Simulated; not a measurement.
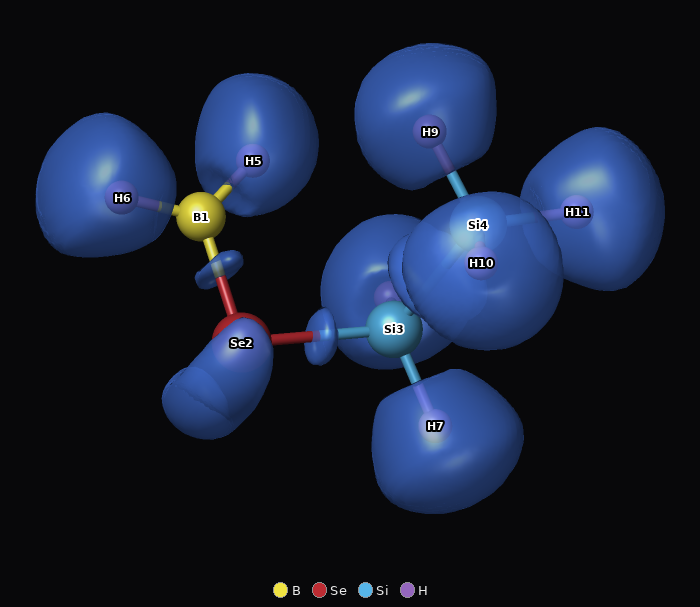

The picture shows: BH7SeSi2 (SMILES B[Se][SiH2][SiH3]). Isosurface of the ELF at 0.85 (blue), seen at a tilt. Core shells and regions of very low density are left out.

Geometry: PBE0-D4/def2-TZVP.

All numbers below come from an electronic-structure code, RKS PBE0-D4/def2-TZVPP.

The calculation's input:

```
crystal:
  periodic: [false, false, false]
  atoms:
    - {symbol: B, position_ang: [-0.712155, 2.045196, 0.957584]}
    - {symbol: Se, position_ang: [1.084382, 1.434216, 1.151854]}
    - {symbol: Si, position_ang: [0.707400, -0.802294, 0.746233]}
    - {symbol: Si, position_ang: [0.053188, -1.073069, -1.479872]}
    - {symbol: H, position_ang: [-1.596283, 1.286935, 0.702803]}
    - {symbol: H, position_ang: [-0.896317, 3.212415, 1.107830]}
    - {symbol: H, position_ang: [1.993962, -1.497054, 1.016526]}
    - {symbol: H, position_ang: [-0.316893, -1.300971, 1.700088]}
    - {symbol: H, position_ang: [-1.166084, -0.262810, -1.735738]}
    - {symbol: H, position_ang: [1.150027, -0.598271, -2.363767]}
    - {symbol: H, position_ang: [-0.235728, -2.501194, -1.782940]}
basis:
  gaussian: {orbitals: def2-TZVPP}
hamiltonian: {xc: pbe0, dispersion: d4}
output: {orbitals: {seedname: orbitals}}
```

Run with:

```sh
dft run in.yaml --threads 4 --pin off --events-out ev --progress --plain --max-ram 10444MiB
```

Question: Where are the electrons localised?

Answer: The ELF exceeds this value in one region between bonded B–Se atoms (shared pairs), one region between bonded Se–Si atoms (shared pairs), one region between bonded Si–Si atoms (shared pairs), seven regions around hydrogen nuclei and one lobe on Se, pointing away from the bonds (lone pairs, which may merge into one lobe).

Values along some short contacts:
B–Se (1.91 Å): the ELF peaks at about 0.90 between the atoms; a covalent bond. Si–Se (2.30 Å): the ELF peaks at about 0.90 between the atoms; a shared electron pair.

A run of the PBE0-D4/def2-TZVPP single point behind this (11 atoms in its input) needed 2.4 s (wall time) on 4 threads of Intel Xeon 6975P-C. The host was shared, so the time is rough. The program was a development build.
